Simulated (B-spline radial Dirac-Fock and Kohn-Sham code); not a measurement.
Lawrencium (Z = 103). Computed with a B-spline radial atomic code: a Dirac–Hartree–Slater potential of the neutral atom, no hole, surface-current nucleus.

Predict the main features of the following plot. K-shell internal conversion coefficients against transition energy, at the marked points and joined by straight lines (also across edges).

E2 goes from 0.113 at 172 keV to 0.00599 at 1680 keV; M1 goes from 10.0 at 172 keV to 0.0185 at 1680 keV.

The computed plot:

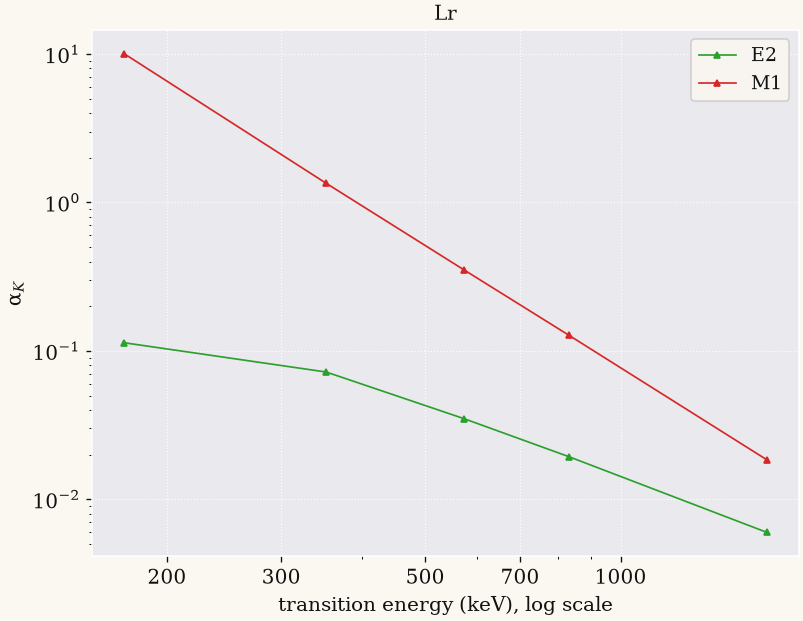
